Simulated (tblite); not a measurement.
**C$_{5}$H$_{6}$F$_{3}$Si: geometry relaxation (part 1 of 2)**

The run: geometry relaxation of C$_{5}$H$_{6}$F$_{3}$Si, multiplicity 2. Method and program: GFN2-xTB geometry optimisation, gas phase (tblite 0.8.0).

It belongs to a series of runs on one base structure; here: H removed from Si.

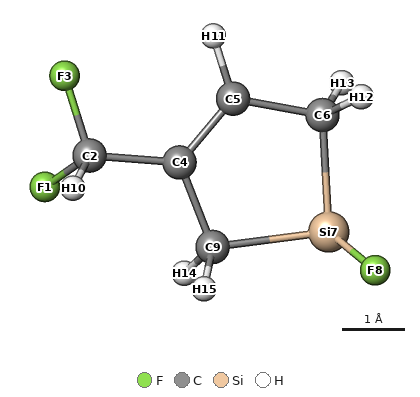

Figure 1. The starting structure (ball-and-stick view, seen at a tilt; atoms are numbered from 1 in the order of the input).

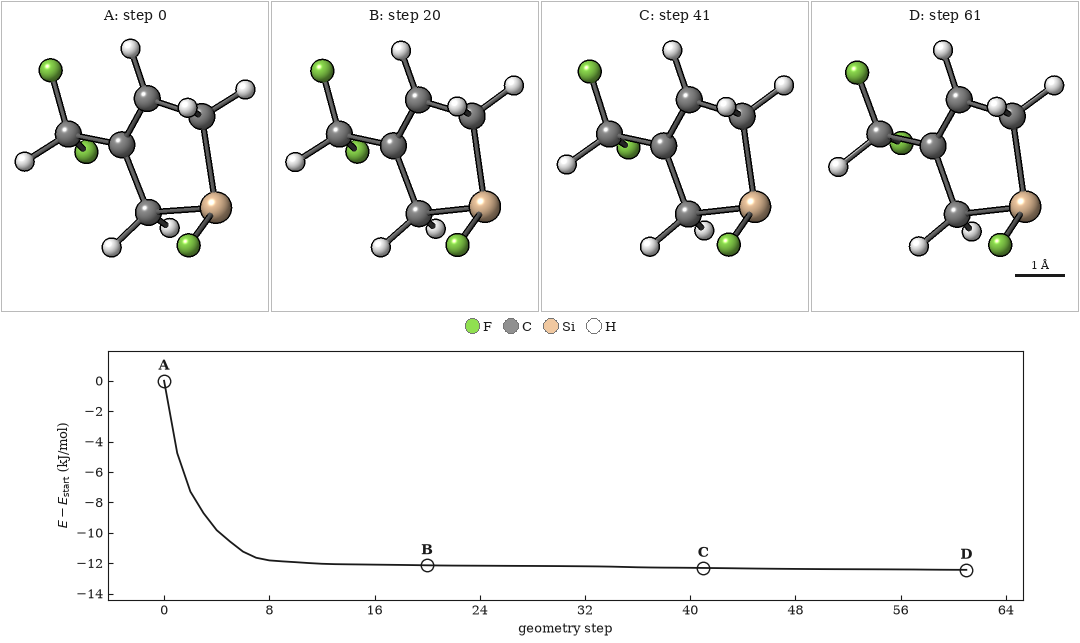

Figure 2. Frames of the relaxation (ball-and-stick view, seen at a tilt) above the curves, on which the letters mark them (steps are counted from 0).

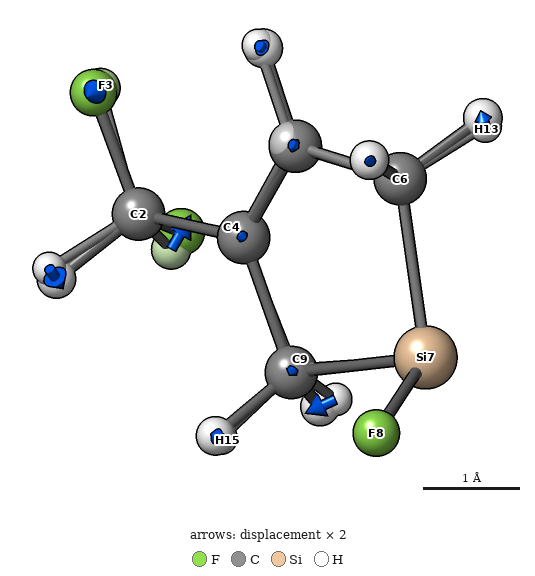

Figure 3. Start (faint) and end (solid) with the displacements as blue arrows, magnified 2 times (ball-and-stick view, seen at a tilt). The two geometries are laid on each other by the best rigid fit. The largest move after the best rigid fit is that of F1, 0.21 Å. Largest moves by element: F 0.21 Å, H 0.18 Å, C 0.06 Å, Si 0.04 Å. Distances before and after: C4–C5 1.357 → 1.327 Å, Si7–F8 1.615 → 1.639 Å, C5–C6 1.513 → 1.494 Å, C2–F3 1.370 → 1.354 Å. Among the angles that change: Si7–C9–H14 109.1° → 115.8°, Si7–C6–H13 110.2° → 115.7°, C4–C9–Si7 105.3° → 102.2°. Over 61 geometry steps the energy falls by 12.4 kJ/mol. The largest force component goes from 1.6 to 0.008 eV/Å. (Atoms are counted from 1 in the order of the input.)

The input that produced these results follows, with the program's output.

### The input
```
{"job": {"kind": "relax", "xc": "GFN2-xTB", "basis": "xTB"}, "charge": 0, "multiplicity": 2}
F      2.603700     0.413400    -1.172100
C      2.057700    -0.254600    -0.128200
F      2.434000    -1.563300    -0.276500
C      0.572800    -0.085900    -0.097000
C     -0.324700    -1.103900    -0.101400
C     -1.802300    -0.777600    -0.081200
Si    -1.880500     1.147800    -0.023900
F     -2.358900     1.555700     1.464200
C      0.045900     1.322300    -0.039200
H      2.518500     0.112300     0.805500
H     -0.014600    -2.144700    -0.150000
H     -2.276100    -1.208000     0.810300
H     -2.298100    -1.146400    -0.970000
H      0.348600     1.889700    -0.929500
H      0.369500     1.850900     0.867000
```

The first line tells a small driver script what to run in tblite; the rest is the geometry in Å.

Launch command:
```bash
OMP_NUM_THREADS=1 python <driver script> task.json out
```

### The program's output
```
step      E/eV     max force
  0    -807.20336    1.862
  1    -807.25270    1.225
  2    -807.27894    0.356
  3    -807.29364    0.303
  4    -807.30524    0.314
  5    -807.31289    0.221
  6    -807.31986    0.200
  7    -807.32405    0.167
  8    -807.32586    0.106
  9    -807.32652    0.084
 10    -807.32707    0.094
 11    -807.32767    0.079
 12    -807.32816    0.069
 13    -807.32842    0.035
 14    -807.32854    0.025
 15    -807.32864    0.025
 16    -807.32875    0.027
 17    -807.32885    0.023
 18    -807.32895    0.024
 19    -807.32907    0.031
 20    -807.32921    0.034
 21    -807.32933    0.026
 22    -807.32940    0.021
 23    -807.32944    0.017
 24    -807.32948    0.018
 25    -807.32952    0.018
 26    -807.32957    0.015
 27    -807.32961    0.013
 28    -807.32964    0.015
 29    -807.32969    0.018
 30    -807.32974    0.022
 31    -807.32981    0.022
 32    -807.32988    0.028
 33    -807.32997    0.034
 34    -807.33011    0.036
 35    -807.33033    0.050
 36    -807.33055    0.047
 37    -807.33069    0.027
 38    -807.33078    0.025
 39    -807.33083    0.023
 40    -807.33091    0.029
 41    -807.33101    0.031
 42    -807.33110    0.027
 43    -807.33120    0.026
 44    -807.33132    0.028
 45    -807.33143    0.023
 46    -807.33152    0.022
 47    -807.33160    0.020
 48    -807.33167    0.023
 49    -807.33174    0.026
 50    -807.33180    0.017
 51    -807.33184    0.016
 52    -807.33187    0.017
 53    -807.33190    0.016
 54    -807.33193    0.017
 55    -807.33197    0.017
 56    -807.33202    0.021
 57    -807.33206    0.022
 58    -807.33215    0.026
 59    -807.33222    0.020
 60    -807.33227    0.012
 61    -807.33229    0.010
```

### Trajectory as extended XYZ (Å, eV, eV/Å), 32 of the 62 frames kept, from step=0 to step=61
```
15
Properties=species:S:1:pos:R:3:forces:R:3 step=0 energy=-807.20336
F     2.6037    0.4134   -1.1721    0.0930   0.0550  -0.0210
C     2.0577   -0.2546   -0.1282   -0.0930  -0.4590   0.1530
F     2.4340   -1.5633   -0.2765   -0.1250   0.3730   0.0350
C     0.5728   -0.0859   -0.0970   -1.6110  -0.9330   0.0380
C    -0.3247   -1.1039   -0.1014    0.5970   1.1250  -0.1800
C    -1.8023   -0.7776   -0.0812    0.3540   0.2910   0.2750
Si   -1.8805    1.1478   -0.0239    0.7570  -0.6280  -0.3030
F    -2.3589    1.5557    1.4642   -0.2180   0.1890   0.5490
C     0.0459    1.3223   -0.0392   -0.3580   0.3310  -0.2420
H     2.5185    0.1123    0.8055    0.1530   0.0460  -0.0890
H    -0.0146   -2.1447   -0.1500   -0.0960   0.2920   0.0340
H    -2.2761   -1.2080    0.8103    0.0610  -0.0530  -0.2940
H    -2.2981   -1.1464   -0.9700    0.0020  -0.4260  -0.0200
H     0.3486    1.8897   -0.9295    0.3260  -0.1020   0.3750
H     0.3695    1.8509    0.8670    0.1580  -0.1010  -0.3100
15
Properties=species:S:1:pos:R:3:forces:R:3 step=2 energy=-807.27894
F     2.6048    0.4141   -1.1712   -0.0850  -0.0450   0.1200
C     2.0512   -0.2644   -0.1244   -0.2780   0.1030   0.0600
F     2.4309   -1.5550   -0.2758   -0.0820   0.0020   0.0020
C     0.5488   -0.0914   -0.0963    0.0020   0.1760  -0.0160
C    -0.3240   -1.0930   -0.1065   -0.1820   0.0600  -0.0900
C    -1.7939   -0.7715   -0.0767   -0.0530  -0.1130  -0.1400
Si   -1.8624    1.1331   -0.0282    0.0870  -0.0640   0.2550
F    -2.3639    1.5600    1.4760   -0.0090   0.0120  -0.0390
C     0.0368    1.3285   -0.0447   -0.0400   0.0040  -0.0180
H     2.5221    0.1135    0.8027    0.0260   0.0150  -0.1010
H    -0.0178   -2.1335   -0.1489   -0.0600   0.2040   0.0190
H    -2.2740   -1.2098    0.8025    0.0550  -0.0720  -0.1380
H    -2.2963   -1.1579   -0.9683    0.1440  -0.2510   0.1960
H     0.3590    1.8874   -0.9203    0.3440   0.0290   0.0850
H     0.3742    1.8478    0.8582    0.1330  -0.0590  -0.1950
15
Properties=species:S:1:pos:R:3:forces:R:3 step=4 energy=-807.30524
F     2.5992    0.4120   -1.1637   -0.1130   0.0200   0.0180
C     2.0343   -0.2626   -0.1199    0.0660   0.0760  -0.0100
F     2.4233   -1.5512   -0.2750   -0.1680  -0.0290   0.0290
C     0.5401   -0.0825   -0.0970   -0.0910  -0.1650  -0.0210
C    -0.3341   -1.0863   -0.1138    0.1880   0.2510  -0.0060
C    -1.7938   -0.7746   -0.0816   -0.1180  -0.0260  -0.0110
Si   -1.8525    1.1244   -0.0155   -0.2080   0.1150   0.0680
F    -2.3664    1.5624    1.4789    0.0120  -0.0100   0.0000
C     0.0328    1.3313   -0.0489    0.1580   0.0410  -0.0350
H     2.5243    0.1151    0.7959   -0.0590   0.0210   0.0080
H    -0.0225   -2.1174   -0.1475    0.0160  -0.0520  -0.0130
H    -2.2701   -1.2158    0.7921   -0.0060  -0.1230   0.0490
H    -2.2882   -1.1793   -0.9585   -0.0210  -0.2280  -0.0780
H     0.3842    1.8885   -0.9120    0.2080   0.0620  -0.0430
H     0.3850    1.8439    0.8445    0.1350   0.0460   0.0460
15
Properties=species:S:1:pos:R:3:forces:R:3 step=6 energy=-807.31986
F     2.5883    0.4126   -1.1586   -0.0320   0.0780  -0.1170
C     2.0254   -0.2583   -0.1173    0.0930  -0.0420  -0.0170
F     2.4070   -1.5501   -0.2724   -0.1280  -0.0350   0.0300
C     0.5350   -0.0777   -0.0986    0.0410   0.0300   0.0060
C    -0.3369   -1.0757   -0.1192   -0.0020  -0.0710   0.0430
C    -1.7999   -0.7777   -0.0859   -0.0350  -0.0050   0.0130
Si   -1.8563    1.1247   -0.0050   -0.0370   0.0800  -0.1800
F    -2.3679    1.5640    1.4832   -0.0030   0.0010   0.1120
C     0.0382    1.3364   -0.0540    0.0500   0.0940   0.0050
H     2.5221    0.1178    0.7926   -0.0610   0.0290   0.0980
H    -0.0250   -2.1072   -0.1474    0.0310  -0.0590  -0.0250
H    -2.2675   -1.2282    0.7880    0.0000  -0.0870   0.0810
H    -2.2838   -1.2091   -0.9566   -0.0480  -0.0890  -0.0940
H     0.4155    1.8929   -0.9087    0.0530   0.0280  -0.0560
H     0.4015    1.8438    0.8379    0.0800   0.0480   0.1010
15
Properties=species:S:1:pos:R:3:forces:R:3 step=8 energy=-807.32586
F     2.5818    0.4163   -1.1620    0.0030   0.0040  -0.0520
C     2.0255   -0.2572   -0.1172   -0.0280  -0.0030  -0.0100
F     2.3934   -1.5521   -0.2698   -0.0410  -0.0090   0.0080
C     0.5343   -0.0747   -0.0989   -0.0100   0.0600   0.0210
C    -0.3376   -1.0734   -0.1191   -0.0450  -0.0670   0.0290
C    -1.8049   -0.7807   -0.0878    0.0230  -0.0230   0.0040
Si   -1.8601    1.1296   -0.0082    0.0760  -0.0040  -0.0740
F    -2.3679    1.5640    1.4889    0.0390  -0.0340  -0.0140
C     0.0435    1.3432   -0.0554   -0.0140   0.0460   0.0290
H     2.5177    0.1204    0.7959   -0.0340   0.0040   0.0330
H    -0.0244   -2.1063   -0.1488    0.0180  -0.0020  -0.0180
H    -2.2661   -1.2378    0.7900    0.0230  -0.0070   0.0010
H    -2.2839   -1.2260   -0.9595   -0.0060   0.0170   0.0130
H     0.4317    1.8965   -0.9103   -0.0180   0.0000   0.0020
H     0.4126    1.8462    0.8400    0.0150   0.0180   0.0280
15
Properties=species:S:1:pos:R:3:forces:R:3 step=10 energy=-807.32707
F     2.5809    0.4168   -1.1654   -0.0180  -0.0400   0.0190
C     2.0249   -0.2568   -0.1179   -0.0420   0.0240   0.0010
F     2.3891   -1.5529   -0.2690   -0.0260   0.0160   0.0020
C     0.5329   -0.0731   -0.0977   -0.0260  -0.0100   0.0100
C    -0.3381   -1.0749   -0.1172    0.0260   0.0350   0.0020
C    -1.8047   -0.7822   -0.0876    0.0100   0.0010   0.0020
Si   -1.8575    1.1305   -0.0129    0.0220  -0.0250   0.0110
F    -2.3653    1.5617    1.4882    0.0500  -0.0420  -0.0670
C     0.0442    1.3466   -0.0537    0.0090  -0.0040   0.0170
H     2.5148    0.1208    0.7982   -0.0280  -0.0070  -0.0270
H    -0.0229   -2.1073   -0.1501    0.0150   0.0100  -0.0100
H    -2.2649   -1.2394    0.7910    0.0130   0.0090  -0.0070
H    -2.2847   -1.2268   -0.9597    0.0040   0.0140   0.0250
H     0.4321    1.8971   -0.9108   -0.0090   0.0040   0.0200
H     0.4148    1.8480    0.8427    0.0010   0.0150   0.0020
15
Properties=species:S:1:pos:R:3:forces:R:3 step=12 energy=-807.32816
F     2.5783    0.4145   -1.1674   -0.0240  -0.0310   0.0320
C     2.0204   -0.2552   -0.1183   -0.0060  -0.0010   0.0100
F     2.3819   -1.5523   -0.2678   -0.0140   0.0080   0.0020
C     0.5301   -0.0706   -0.0959    0.0050  -0.0300  -0.0040
C    -0.3381   -1.0749   -0.1155    0.0390   0.0520  -0.0240
C    -1.8036   -0.7836   -0.0873   -0.0040   0.0130   0.0050
Si   -1.8527    1.1292   -0.0173   -0.0390  -0.0180   0.0080
F    -2.3591    1.5563    1.4834    0.0260  -0.0210  -0.0230
C     0.0455    1.3500   -0.0511    0.0210  -0.0280   0.0000
H     2.5096    0.1211    0.7985   -0.0090   0.0050  -0.0330
H    -0.0204   -2.1065   -0.1522    0.0150   0.0170  -0.0020
H    -2.2625   -1.2409    0.7913   -0.0040   0.0150   0.0110
H    -2.2849   -1.2280   -0.9579    0.0040  -0.0010   0.0040
H     0.4332    1.8982   -0.9094    0.0040   0.0110   0.0200
H     0.4177    1.8508    0.8451   -0.0120   0.0110  -0.0050
15
Properties=species:S:1:pos:R:3:forces:R:3 step=14 energy=-807.32854
F     2.5760    0.4124   -1.1669   -0.0050  -0.0040  -0.0050
C     2.0182   -0.2549   -0.1179    0.0100  -0.0190   0.0050
F     2.3783   -1.5520   -0.2672   -0.0020  -0.0200   0.0060
C     0.5298   -0.0699   -0.0953    0.0110   0.0060  -0.0020
C    -0.3374   -1.0736   -0.1162   -0.0060  -0.0020  -0.0170
C    -1.8033   -0.7838   -0.0871    0.0000  -0.0020  -0.0010
Si   -1.8524    1.1278   -0.0189   -0.0150   0.0010  -0.0200
F    -2.3557    1.5534    1.4811    0.0060  -0.0070   0.0180
C     0.0465    1.3503   -0.0502   -0.0070  -0.0030  -0.0030
H     2.5074    0.1216    0.7973    0.0090   0.0130   0.0020
H    -0.0188   -2.1048   -0.1531    0.0130   0.0140  -0.0040
H    -2.2617   -1.2409    0.7918   -0.0010   0.0160   0.0130
H    -2.2846   -1.2292   -0.9569    0.0010  -0.0050  -0.0030
H     0.4346    1.8992   -0.9078    0.0050   0.0090   0.0110
H     0.4185    1.8523    0.8456   -0.0180   0.0020  -0.0010
15
Properties=species:S:1:pos:R:3:forces:R:3 step=16 energy=-807.32875
F     2.5747    0.4108   -1.1669    0.0110  -0.0020  -0.0200
C     2.0181   -0.2561   -0.1173    0.0030  -0.0040  -0.0030
F     2.3768   -1.5534   -0.2665    0.0050  -0.0170   0.0120
C     0.5304   -0.0696   -0.0952   -0.0060   0.0170   0.0020
C    -0.3371   -1.0726   -0.1179   -0.0180  -0.0180   0.0020
C    -1.8033   -0.7839   -0.0871    0.0000  -0.0050  -0.0080
Si   -1.8537    1.1272   -0.0207    0.0130   0.0110  -0.0050
F    -2.3536    1.5515    1.4812    0.0020  -0.0060   0.0120
C     0.0465    1.3499   -0.0501   -0.0200   0.0170  -0.0040
H     2.5072    0.1228    0.7966    0.0160   0.0020   0.0110
H    -0.0170   -2.1032   -0.1539    0.0070   0.0010  -0.0080
H    -2.2615   -1.2394    0.7931    0.0070   0.0140   0.0020
H    -2.2844   -1.2297   -0.9566   -0.0040  -0.0100   0.0000
H     0.4353    1.9004   -0.9062    0.0050   0.0060   0.0010
H     0.4171    1.8532    0.8457   -0.0210  -0.0050   0.0040
15
Properties=species:S:1:pos:R:3:forces:R:3 step=18 energy=-807.32895
F     2.5739    0.4086   -1.1682    0.0130  -0.0170  -0.0090
C     2.0182   -0.2574   -0.1169   -0.0060   0.0160  -0.0050
F     2.3752   -1.5558   -0.2647    0.0040   0.0120   0.0160
C     0.5302   -0.0687   -0.0949   -0.0120   0.0020   0.0010
C    -0.3373   -1.0721   -0.1195    0.0030   0.0020   0.0140
C    -1.8032   -0.7842   -0.0876   -0.0030   0.0050  -0.0110
Si   -1.8544    1.1274   -0.0232    0.0090   0.0070   0.0170
F    -2.3507    1.5485    1.4816    0.0010  -0.0060  -0.0030
C     0.0454    1.3507   -0.0500   -0.0020   0.0110  -0.0040
H     2.5078    0.1240    0.7965    0.0110  -0.0150  -0.0060
H    -0.0143   -2.1016   -0.1554   -0.0030  -0.0100  -0.0100
H    -2.2606   -1.2366    0.7948    0.0090   0.0090  -0.0080
H    -2.2847   -1.2309   -0.9564   -0.0100  -0.0160   0.0030
H     0.4362    1.9022   -0.9044    0.0050   0.0050  -0.0070
H     0.4139    1.8539    0.8464   -0.0200  -0.0060   0.0110
15
Properties=species:S:1:pos:R:3:forces:R:3 step=20 energy=-807.32921
F     2.5739    0.4044   -1.1706    0.0060  -0.0230   0.0050
C     2.0178   -0.2579   -0.1167   -0.0040   0.0180  -0.0020
F     2.3732   -1.5576   -0.2610   -0.0050   0.0310   0.0140
C     0.5292   -0.0671   -0.0946    0.0050  -0.0130  -0.0050
C    -0.3375   -1.0716   -0.1203    0.0230   0.0210   0.0060
C    -1.8034   -0.7842   -0.0891    0.0010   0.0110  -0.0040
Si   -1.8544    1.1280   -0.0251   -0.0120  -0.0050   0.0110
F    -2.3471    1.5444    1.4822   -0.0030  -0.0020  -0.0030
C     0.0440    1.3527   -0.0504    0.0230  -0.0090  -0.0010
H     2.5095    0.1244    0.7958    0.0000  -0.0140  -0.0200
H    -0.0114   -2.1002   -0.1581   -0.0170  -0.0060  -0.0050
H    -2.2588   -1.2326    0.7962    0.0020   0.0000  -0.0090
H    -2.2858   -1.2341   -0.9557   -0.0100  -0.0120   0.0060
H     0.4381    1.9049   -0.9027    0.0010   0.0040  -0.0060
H     0.4084    1.8544    0.8482   -0.0110   0.0000   0.0140
15
Properties=species:S:1:pos:R:3:forces:R:3 step=22 energy=-807.32940
F     2.5745    0.3999   -1.1725    0.0050  -0.0070  -0.0040
C     2.0173   -0.2573   -0.1167    0.0060   0.0010  -0.0010
F     2.3716   -1.5576   -0.2571   -0.0070   0.0050   0.0070
C     0.5290   -0.0658   -0.0946    0.0130  -0.0020  -0.0060
C    -0.3371   -1.0706   -0.1208    0.0080   0.0080  -0.0090
C    -1.8034   -0.7838   -0.0907    0.0070   0.0010   0.0040
Si   -1.8549    1.1283   -0.0259   -0.0070  -0.0060  -0.0080
F    -2.3448    1.5412    1.4831   -0.0060   0.0000   0.0020
C     0.0438    1.3539   -0.0509    0.0110  -0.0080   0.0050
H     2.5113    0.1241    0.7942   -0.0030   0.0090  -0.0060
H    -0.0104   -2.0993   -0.1605   -0.0210   0.0030   0.0000
H    -2.2572   -1.2293    0.7966   -0.0020  -0.0060  -0.0030
H    -2.2873   -1.2377   -0.9547   -0.0010   0.0000   0.0080
H     0.4399    1.9074   -0.9017   -0.0030   0.0000   0.0030
H     0.4033    1.8546    0.8503    0.0010   0.0010   0.0070
15
Properties=species:S:1:pos:R:3:forces:R:3 step=24 energy=-807.32948
F     2.5752    0.3982   -1.1733    0.0080   0.0010  -0.0110
C     2.0175   -0.2570   -0.1168    0.0070  -0.0040  -0.0030
F     2.3709   -1.5573   -0.2555    0.0000  -0.0140   0.0050
C     0.5297   -0.0655   -0.0950    0.0020   0.0070  -0.0020
C    -0.3366   -1.0699   -0.1214   -0.0070  -0.0050  -0.0080
C    -1.8030   -0.7835   -0.0910    0.0010  -0.0020   0.0030
Si   -1.8554    1.1281   -0.0263    0.0070   0.0010  -0.0030
F    -2.3447    1.5405    1.4833   -0.0050  -0.0010  -0.0040
C     0.0443    1.3537   -0.0508   -0.0090   0.0050   0.0050
H     2.5117    0.1246    0.7934    0.0010   0.0180   0.0040
H    -0.0116   -2.0990   -0.1612   -0.0120   0.0000  -0.0010
H    -2.2569   -1.2288    0.7964    0.0020  -0.0060   0.0010
H    -2.2877   -1.2386   -0.9539    0.0030   0.0030   0.0040
H     0.4402    1.9080   -0.9013   -0.0020  -0.0010   0.0080
H     0.4019    1.8545    0.8514    0.0040  -0.0030   0.0010
15
Properties=species:S:1:pos:R:3:forces:R:3 step=26 energy=-807.32957
F     2.5766    0.3957   -1.1753    0.0060  -0.0040  -0.0040
C     2.0184   -0.2569   -0.1172   -0.0010  -0.0020  -0.0030
F     2.3698   -1.5580   -0.2529    0.0080  -0.0100   0.0050
C     0.5306   -0.0649   -0.0957   -0.0110   0.0010   0.0010
C    -0.3362   -1.0690   -0.1230   -0.0100  -0.0060   0.0010
C    -1.8024   -0.7833   -0.0910   -0.0090   0.0010   0.0010
Si   -1.8556    1.1279   -0.0273    0.0090   0.0070   0.0070
F    -2.3446    1.5390    1.4831   -0.0050   0.0000  -0.0100
C     0.0443    1.3539   -0.0500   -0.0120   0.0080   0.0030
H     2.5122    0.1268    0.7926    0.0020   0.0140  -0.0020
H    -0.0138   -2.0986   -0.1624    0.0040  -0.0060  -0.0050
H    -2.2562   -1.2285    0.7965    0.0080  -0.0040   0.0070
H    -2.2882   -1.2396   -0.9525    0.0030   0.0030  -0.0050
H     0.4404    1.9089   -0.8999    0.0010   0.0030   0.0080
H     0.4002    1.8544    0.8530    0.0070  -0.0050  -0.0020
```

Run time: the GFN2-xTB geometry optimisation behind this (15 atoms in its input) took 0.63 s on one thread of Arm Neoverse N1, with a peak memory of 0.18 GiB. The host was shared with other jobs, which can slow a run.
